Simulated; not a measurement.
# Cs started on a Ca site and Ca started on a Cs site in perovskite CsCaF3, 40 atoms, charge 0

Aim: let the atoms about the defect relax, then read the frontier levels by PBEsol, HSE06 and r²SCAN.

Method: density functional theory, PAW datasets, plane waves.

## Step 1: The system as built

40 atoms (8 Ca, 8 Cs, 24 F); a = 8.989 Å, b = 8.989 Å, c = 8.989 Å, α = 90.00°, β = 90.00°, γ = 90.00°. All atoms were shaken off their sites by about 0.02 Å along each axis. Defect site 1: (0.250, 0.250, 0.250). Defect site 2: (0.000, 0.000, 0.000).

The runs, in order: (2) PBEsol relaxation at the single k point (¼, ¼, ¼), on 8 threads of Intel Xeon 6975P-C; (3) HSE06 single point at the single k point (¼, ¼, ¼), on 8 threads of Intel Xeon 6975P-C; (4) r²SCAN single point at the single k point (¼, ¼, ¼), on 8 threads of Intel Xeon 6975P-C.

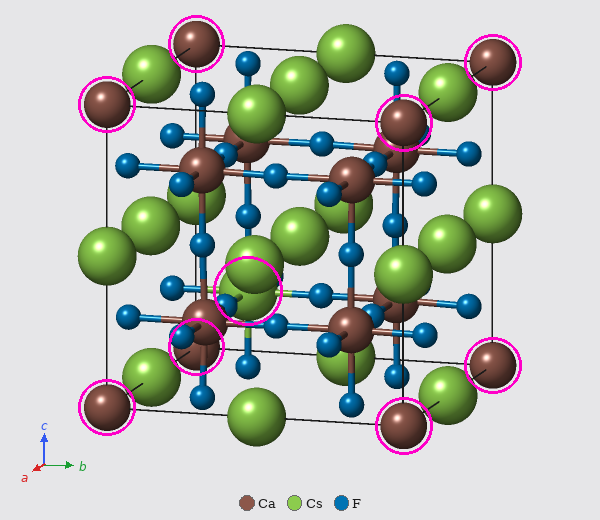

The starting cell, seen slightly off an axis (calcium brown, caesium green, fluorine blue). Rings mark the defect. Atoms on faces are repeated.

## Step 2: Relaxation of the positions (PBEsol)

in.yaml

```yaml
crystal:
  lattice:
    - [8.988828, 0.000000, 0.000000]
    - [0.000000, 8.988828, 0.000000]
    - [0.000000, 0.000000, 8.988828]
  atoms:
    - { symbol: Ca, position: [0.995583, 0.001020, 0.000096] }
    - { symbol: Ca, position: [0.252991, 0.248393, 0.750290] }
    - { symbol: Ca, position: [0.247809, 0.750953, 0.251508] }
    - { symbol: Ca, position: [0.250016, 0.752841, 0.747645] }
    - { symbol: Ca, position: [0.747453, 0.256114, 0.248382] }
    - { symbol: Ca, position: [0.752777, 0.247584, 0.750251] }
    - { symbol: Ca, position: [0.747858, 0.749055, 0.252090] }
    - { symbol: Ca, position: [0.751726, 0.753165, 0.747865] }
    - { symbol: Cs, position: [0.000936, 0.002111, 0.501225] }
    - { symbol: Cs, position: [0.999113, 0.505918, 0.000134] }
    - { symbol: Cs, position: [0.996617, 0.497995, 0.502405] }
    - { symbol: Cs, position: [0.502885, 0.002027, 0.001856] }
    - { symbol: Cs, position: [0.499876, 0.998402, 0.500942] }
    - { symbol: Cs, position: [0.496823, 0.498855, 0.994251] }
    - { symbol: Cs, position: [0.498123, 0.500789, 0.496104] }
    - { symbol: Cs, position: [0.246962, 0.251284, 0.249342] }
    - { symbol: F, position: [0.251937, 0.251928, 0.001928] }
    - { symbol: F, position: [0.252960, 0.252920, 0.498598] }
    - { symbol: F, position: [0.250615, 0.753711, 0.999627] }
    - { symbol: F, position: [0.247971, 0.747355, 0.497238] }
    - { symbol: F, position: [0.751631, 0.248347, 0.999957] }
    - { symbol: F, position: [0.749739, 0.247768, 0.502804] }
    - { symbol: F, position: [0.752042, 0.751777, 0.005781] }
    - { symbol: F, position: [0.751195, 0.750295, 0.501838] }
    - { symbol: F, position: [0.997220, 0.252401, 0.249964] }
    - { symbol: F, position: [0.999865, 0.252826, 0.752251] }
    - { symbol: F, position: [0.000755, 0.750677, 0.253332] }
    - { symbol: F, position: [0.998465, 0.750307, 0.749596] }
    - { symbol: F, position: [0.501823, 0.249331, 0.250635] }
    - { symbol: F, position: [0.504002, 0.250513, 0.750500] }
    - { symbol: F, position: [0.503170, 0.745641, 0.248251] }
    - { symbol: F, position: [0.497617, 0.752993, 0.749101] }
    - { symbol: F, position: [0.252045, 0.997139, 0.245669] }
    - { symbol: F, position: [0.253367, 0.997429, 0.748920] }
    - { symbol: F, position: [0.251541, 0.498791, 0.251135] }
    - { symbol: F, position: [0.250949, 0.501418, 0.751539] }
    - { symbol: F, position: [0.751815, 0.999480, 0.250213] }
    - { symbol: F, position: [0.749621, 0.996394, 0.749005] }
    - { symbol: F, position: [0.752760, 0.498024, 0.251027] }
    - { symbol: F, position: [0.751121, 0.496339, 0.745611] }
  symmetry: { detect: false }
kpoints:
  mp_grid: { grid: [1, 1, 1], shift: [0.25, 0.25, 0.25] }
hamiltonian:
  xc: pbesol
scf:
  occupations: { method: fermi_dirac, width: 0.01 }
relax:
  f_tol: 0.03
  max_steps: 80
  escape_saddle: false
  adjacent_minimum: "off"
output:
  forces: true
  eigenvalues: true
  populations: true
  write_density: true
  write_potential: true
  elf: true
  volumetric_format: npy
```

Launch:

```bash
$ dft run in.yaml --threads 8 --pin off --max-ram 13300MiB --runs-dir r --events-out ev --progress --plain
```

Log:

```text
Pseudopotentials: kind: paw
Functional definition: PBEsol
  exchange = pbesol_x
  correlation = pbesol_c
Crystal: 40 atoms, lattice volume = 726.289 Å³
Basis set: ecut = 420 eV, 14147 PW (Γ), exchange–correlation on 128×128×128 points (8 copies of the dense FFT grid, shifted against one another)
Bands: 200, of which v1, the nominal top of the filled ones, is band 160 counted from 1 (159 counted from 0)
Symmetry: 1 space group operations
k-points: 1
Non-local potential: Ca, projectors of the file, l = 0: 3, l = 1: 2, l = 2: 2
Non-local potential: Cs, projectors of the file, l = 0: 3, l = 1: 2, l = 2: 2, l = 3: 2
Non-local potential: F, projectors of the file, l = 0: 2, l = 1: 2, l = 2: 1
PAW form: soft (Blöchl's): semilocal exchange-correlation on the pseudo side does not see the compensation charge
PAW frozen core: Ca, regenerated for the run's functional, and the local potential with it (the file was generated under x = pbe(κ = 0.804, μ = 0.2195149727645171), c = pbe(β = 0.06672455060314922))
PAW frozen core: Cs, regenerated for the run's functional, and the local potential with it (the file was generated under x = pbe(κ = 0.804, μ = 0.2195149727645171), c = pbe(β = 0.06672455060314922))
PAW frozen core: F, regenerated for the run's functional, and the local potential with it (the file was generated under x = pbe(κ = 0.804, μ = 0.2195149727645171), c = pbe(β = 0.06672455060314922))
PAW one-centre angular grid: Ca, 110 points (default); XC on 64 Gauss nodes
PAW one-centre angular grid: Cs, 194 points (default); XC on 64 Gauss nodes
PAW one-centre angular grid: F, 110 points (default); XC on 64 Gauss nodes
Initial density: superposition of atomic densities (neutral atoms: chi_scale 0, normalization atom), corrected by the library's trained network
Initial wavefunctions: pseudopotential atomic-orbital guess
Functional: x = pbesol(κ = 0.804, μ = 0.12345679012345678), c = pbesol(β = 0.046)
SCF iter   1: F=—  HF=-78308.700143 eV  |F-HF|=—  |Δ(HF+E_count)|=         —  Δρ=1.22e-2  dr2=7.81e-1  ethr=1.77e-3  ⟨swp⟩=11.0  Hψ=1088  notcnv=0
preconditioner: auto → Resta (q_TF=auto, 2.380 Å⁻¹)  ε∞=3.3  [insulator: Δε(μ)=1.811 eV  Ē_g=15.615 eV  σ=0.010 eV  W_gap=1.00  n_scr=170 (ndim 8)  ℏωp=23.8 eV  f_vac=0.030  D(μ)=0.00/eV (n_scr^D=0)  ε∞_Penn≈3.3]
SCF iter   2: F=—  HF=-78308.489421 eV  |F-HF|=—  |Δ(HF+E_count)|=   2.11e-1  Δρ=3.26e-3  dr2=6.01e-2  ethr=2.44e-4  ⟨swp⟩=2.0  Hψ=382  notcnv=0  defer=34
SCF iter   3: F=—  HF=-78308.476077 eV  |F-HF|=—  |Δ(HF+E_count)|=   1.33e-2  Δρ=1.20e-3  dr2=1.64e-2  ethr=1.88e-5  ⟨swp⟩=2.0  Hψ=247  notcnv=0  defer=34
SCF iter   4: F=—  HF=-78308.469536 eV  |F-HF|=—  |Δ(HF+E_count)|=   6.54e-3  Δρ=4.05e-4  dr2=1.96e-3  ethr=5.12e-6  ⟨swp⟩=2.0  Hψ=269  notcnv=0  defer=34
SCF iter   5: F=—  HF=-78308.469275 eV  |F-HF|=—  |Δ(HF+E_count)|=   2.61e-4  Δρ=1.91e-4  dr2=2.05e-4  ethr=6.11e-7  ⟨swp⟩=2.0  Hψ=324  notcnv=0  defer=34
SCF iter   6: F=-78308.469244 eV  HF=-78308.469249 eV  |F-HF|=4.61e-6  |Δ(HF+E_count)|=   2.66e-5  Δρ=5.82e-5  dr2=1.97e-5  ethr=7.03e-9  ⟨swp⟩=16.0  Hψ=2069  notcnv=0
SCF 1 converged in 6 iterations: F = -78308.469244 eV  dr2 = 1.97e-5
relax step   1: F+E_penalty+E_count = -78308.46924418 eV  Δ(F+E_penalty+E_count) = +0.000e0 eV  max|allowed force component| = 5.453e0 eV/Å  Δτ_max = 0.0000 Å  (6 SCF iters, dr2 threshold 2.25e-5 eV, accepted)
[... from here on, the SCF cycles and remarks between the steps are left out, and one step in 2 is shown ...]
relax step   2: F+E_penalty+E_count = -78312.08494380 eV  Δ(F+E_penalty+E_count) = -3.616e0 eV  max|allowed force component| = 1.282e0 eV/Å  Δτ_max = 0.1915 Å  (6 SCF iters, dr2 threshold 1.00e-4 eV, accepted)
relax step   4: F+E_penalty+E_count = -78313.89154172 eV  Δ(F+E_penalty+E_count) = -6.334e-1 eV  max|allowed force component| = 6.514e-1 eV/Å  Δτ_max = 0.2000 Å  (6 SCF iters, dr2 threshold 2.09e-5 eV, accepted)
relax step   6: F+E_penalty+E_count = -78314.90978892 eV  Δ(F+E_penalty+E_count) = -4.084e-1 eV  max|allowed force component| = 3.330e-1 eV/Å  Δτ_max = 0.2000 Å  (6 SCF iters, dr2 threshold 6.38e-5 eV, accepted)
relax step   8: F+E_penalty+E_count = -78315.51356607 eV  Δ(F+E_penalty+E_count) = -2.379e-1 eV  max|allowed force component| = 4.269e-1 eV/Å  Δτ_max = 0.1950 Å  (6 SCF iters, dr2 threshold 1.00e-4 eV, accepted)
relax step  10: F+E_penalty+E_count = -78315.79480637 eV  Δ(F+E_penalty+E_count) = -1.072e-1 eV  max|allowed force component| = 1.582e-1 eV/Å  Δτ_max = 0.2000 Å  (7 SCF iters, dr2 threshold 3.82e-6 eV, accepted)
relax step  12: F+E_penalty+E_count = -78315.91940451 eV  Δ(F+E_penalty+E_count) = -4.292e-2 eV  max|allowed force component| = 4.053e-2 eV/Å  Δτ_max = 0.2000 Å  (7 SCF iters, dr2 threshold 4.62e-6 eV, accepted)
relax step  14: F+E_penalty+E_count = -78315.93310613 eV  Δ(F+E_penalty+E_count) = -1.490e-3 eV  max|allowed force component| = 4.090e-2 eV/Å  Δτ_max = 0.0700 Å  (8 SCF iters, accepted)
relax step  16: F+E_penalty+E_count = -78315.93387617 eV  Δ(F+E_penalty+E_count) = -3.156e-7 eV  max|allowed force component| = 2.853e-2 eV/Å  Δτ_max = 0.0000 Å  (4 SCF iters, accepted)
relax step  18: F+E_penalty+E_count = -78315.93671241 eV  Δ(F+E_penalty+E_count) = -1.806e-3 eV  max|allowed force component| = 2.310e-2 eV/Å  Δτ_max = 0.0597 Å  (6 SCF iters, dr2 threshold 9.08e-7 eV, accepted)
relax step  20: F+E_penalty+E_count = -78315.94558219 eV  Δ(F+E_penalty+E_count) = -8.870e-3 eV  max|allowed force component| = 5.371e-2 eV/Å  Δτ_max = 0.1951 Å  (8 SCF iters, accepted)
relax step  22: F+E_penalty+E_count = -78315.94084744 eV  Δ(F+E_penalty+E_count) = +9.300e-3 eV  max|allowed force component| = 1.103e-1 eV/Å  Δτ_max = 0.2000 Å  (7 SCF iters, dr2 threshold 4.26e-6 eV, rejected (line search))
relax step  24: F+E_penalty+E_count = -78315.96206330 eV  Δ(F+E_penalty+E_count) = -3.532e-3 eV  max|allowed force component| = 7.957e-3 eV/Å  Δτ_max = 0.0342 Å  (5 SCF iters, dr2 threshold 7.12e-6 eV, accepted)
relax step  25: F+E_penalty+E_count = -78315.96206427 eV  Δ(F+E_penalty+E_count) = -9.737e-7 eV  max|allowed force component| = 7.978e-3 eV/Å  Δτ_max = 0.0000 Å  (4 SCF iters, accepted)
SCF converged after 4 iterations
Free energy (F): -78315.962064 eV
Harris-Foulkes:  -78315.962064 eV  (|F-HF|=9.37e-9)
Internal energy: -78315.962064 eV  (E = F + TS)
E sigma→0 (E₀):  -78315.962064 eV
Fermi energy:    6.735681 eV
--- Per-component energies (eV) ---
  E_band       = -1964.125620
  E_kinetic    = 8349.399238
  E_local      = -23482.286791  (includes V_loc(G=0)·N_el)
  E_nonlocal   = 2536.778831
  E_hartree    = 8873.088695
  E_xc         = -4383.775396
  E_vxc        = -4843.023341  (∫ρ·V_xc dr)
  E_paw        = -51209.833012  (= ΣΔE_a)
  E_vpaw       = -2271.226230  (= ΣTr[D̂ρ^β])
  E_aug_tail   = 0.048745  (compensation charges beyond the density's cutoff)
  E_ewald      = -19002.504633
  E_core_change = 3.122258  (= ΣΔE_core)
  E_smearing   = -0.000000  (= −TS)
  E_closure    = -0.000000  (closes the sum)
  Σ components = -78315.962064   (vs F -78315.962064, Δ=0.00e0)
--- Forces (eV/Å), atoms counted from 1 ---
  atom   1  Ca    -0.00723767     0.00644756    -0.00053990
  atom   2  Ca     0.00054534    -0.00043891     0.00115508
  atom   3  Ca    -0.00361199     0.00198530    -0.00541115
[... 7 atoms left out ...]
  atom  11  Cs    -0.00020162    -0.00514907    -0.00538101
  atom  12  Cs    -0.00118182     0.00782472     0.00612853
[... 3 atoms left out ...]
  atom  16  Cs    -0.00148416    -0.00521255    -0.00535391
  atom  17  F      0.00197703    -0.00453174    -0.00042205
[... 1 atom left out ...]
  atom  19  F      0.00166323    -0.00040023    -0.00209469
[... 1 atom left out ...]
  atom  21  F      0.00558020    -0.00301372     0.00240093
[... 3 atoms left out ...]
  atom  25  F     -0.00754704    -0.00030567    -0.00230122
  atom  26  F     -0.00207299     0.00430374    -0.00069988
[... 2 atoms left out ...]
  atom  29  F      0.00797821    -0.00068981     0.00210925
[... 3 atoms left out ...]
  atom  33  F     -0.00320268    -0.00380196     0.00033871
  atom  34  F      0.00479326    -0.00080219    -0.00518217
[... 2 atoms left out ...]
  atom  37  F      0.00063501    -0.00335248     0.00560405
[... 3 atoms left out ...]
  max |Σ_I F_I| component: 1.24e-5 eV/Å
--- Band table (eV) ---
[... 1 line left out ...]
--- Relaxed structure (25 steps of the walk, 24 accepted, 0 SCFs on fresh bases) ---
  F+E_penalty+E_count = -78315.96206427 eV   max|allowed force component| = 7.978e-3 eV/Å
  atoms:
    - { symbol: Ca, position: [0.958856277202108, 0.06463145285624028, 0.03739969416571065] }
    - { symbol: Ca, position: [0.24359343254114565, 0.24774914992677102, 0.7479028565916197] }
[... 13 atoms left out ...]
    - { symbol: Cs, position: [0.2775965138076285, 0.25222978808063046, 0.21428351026973952] }
    - { symbol: F, position: [0.1251961887530622, 0.2202733564083703, -0.04287622715859149] }
[... 1 atom left out ...]
    - { symbol: F, position: [0.269137104956188, 0.7312029861651801, 0.9962016620277635] }
[... 1 atom left out ...]
    - { symbol: F, position: [0.7761014896863041, 0.24875371740904673, 1.0068477231221118] }
[... 3 atoms left out ...]
    - { symbol: F, position: [0.9788590585856244, 0.24136582322208208, 0.23984047077214912] }
    - { symbol: F, position: [0.9936939611900164, 0.2613315340712079, 0.698233067014565] }
[... 6 atoms left out ...]
    - { symbol: F, position: [0.14544627765917884, 0.975322375261233, 0.16749177823774478] }
[... 3 atoms left out ...]
    - { symbol: F, position: [0.8030100732994568, 0.9953279325896358, 0.21691609600363143] }
[... 3 atoms left out; the next input holds them all, rounded ...]
--- Löwdin populations: 40 sites ---
  site symbol       q [e]
     0     Ca      8.2454
     1     Ca      8.2554
[... 13 atoms left out ...]
    15     Cs      8.0983
    16      F      7.7660
[... 1 atom left out ...]
    18      F      7.7671
[... 1 atom left out ...]
    20      F      7.7599
[... 3 atoms left out ...]
    24      F      7.7604
    25      F      7.7660
[... 6 atoms left out ...]
    32      F      7.7655
[... 3 atoms left out ...]
    36      F      7.7574
[... 3 atoms left out ...]
  spilling = 0.008538 (of n_electrons = 320.000000)
```

Run time: 55 s. Hardware: 8 threads of Intel Xeon 6975P-C, shared host; peak memory 1.3 GiB.

Recorded steps of the relaxation:

| accepted step | energy change (eV) | largest force component (eV/Å) | SCF cycles |
| --- | --- | --- | --- |
| 1 | 0.000 | 5.453 | 6 |
| 2 | -3.616 | 1.282 | 6 |
| 3 | -4.789 | 0.578 | 6 |
| 4 | -5.422 | 0.651 | 6 |
| 5 | -6.032 | 0.406 | 6 |
| 6 | -6.441 | 0.333 | 6 |
| 7 | -6.806 | 0.656 | 6 |
| 8 | -7.044 | 0.427 | 6 |
| 9 | -7.218 | 0.162 | 6 |
| 10 | -7.326 | 0.158 | 7 |
| 11 | -7.407 | 0.104 | 7 |
| 12 | -7.450 | 0.041 | 7 |
| 13 | -7.462 | 0.035 | 8 |
| 14 | -7.464 | 0.041 | 8 |
| 15 | -7.465 | 0.029 | 6 |
| 16 | -7.465 | 0.029 | 4 |
| 17 | -7.466 | 0.030 | 8 |
| 18 | -7.467 | 0.023 | 6 |
| 19 | -7.467 | 0.023 | 3 |
| 20 | -7.476 | 0.054 | 8 |
| 21 | -7.481 | 0.065 | 7 |
| 22 | -7.489 | 0.084 | 8 |
| 23 | -7.493 | 0.008 | 5 |
| 24 | -7.493 | 0.008 | 4 |

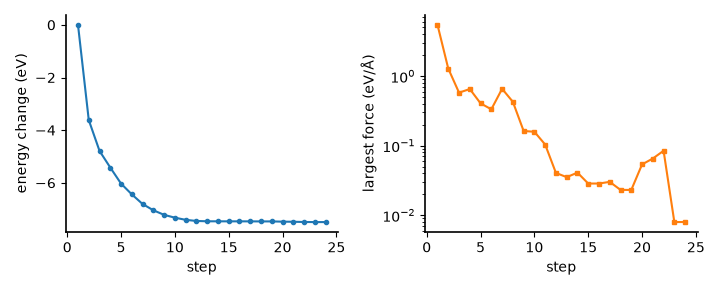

Energy and largest force component along the relaxation.

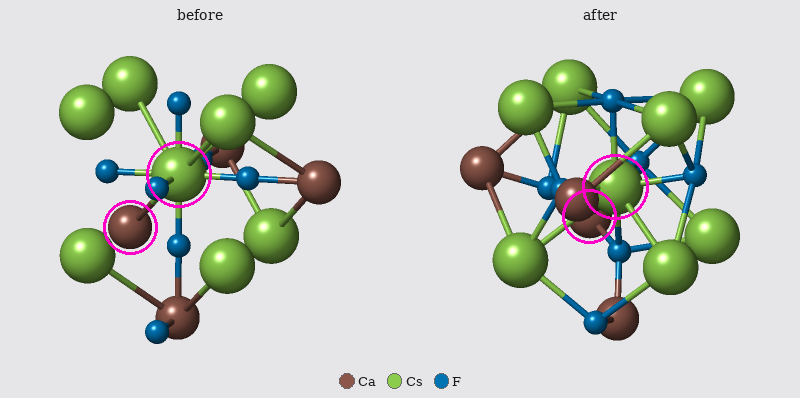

The atoms within about 4 Å of the defect, before and after. The placed atom is ringed.

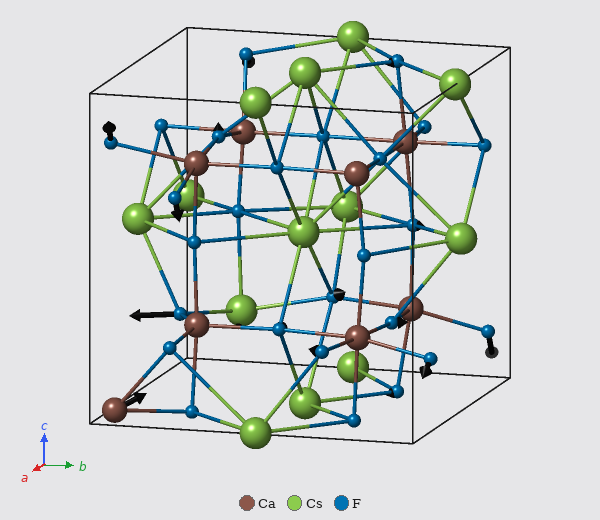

The relaxed cell; black arrows show the larger shifts of the atoms, drawn 1.3 times longer.

Distances from the placed atom Cs16:

| atom | before (Å) | after (Å) | own shift (Å) |
| --- | --- | --- | --- |
| F29 | 2.291 | 2.587 | 1.032 |
| F35 | 2.225 | 2.599 | 0.446 |
| F18 | 2.241 | 2.689 | 0.248 |
| F25 | 2.245 | 2.697 | 0.213 |
| F17 | 2.224 | 2.702 | 1.241 |
| F33 | 2.285 | 2.790 | 1.204 |
| Ca1 | 3.897 | 3.685 | 0.741 |
| Cs14 | 3.906 | 3.731 | 0.209 |

At the single k point (¼, ¼, ¼) the filled levels end at 3.396 eV and the empty ones begin at 10.076 eV, a spacing of 6.68 eV.

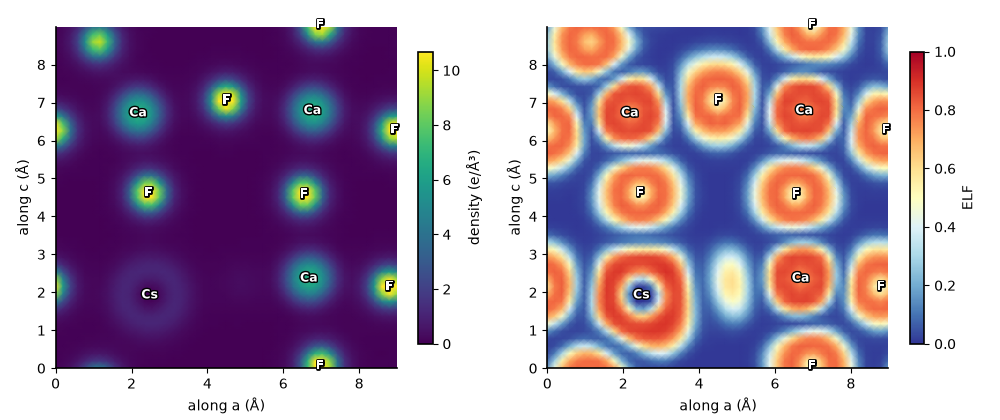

Density (left) and ELF (right) in a lattice plane of the grid's cell (edges 8.99 and 8.99 Å, at 0.248 of the third edge), which holds Ca and Cs and F. Only atoms in the plane are labelled; the density scale stops at 10.69 e/Å³. Both are smooth fields of the valence electrons: close to the nuclei they are not physical.

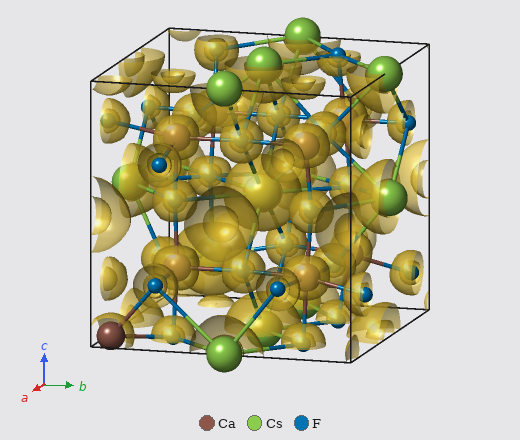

Surface of ELF = 0.77, drawn in one cell.

Outside the cores ELF peaks at 0.83 in the shell around F, 0.6 Å from F.

(Continued in part 2 of 3.)
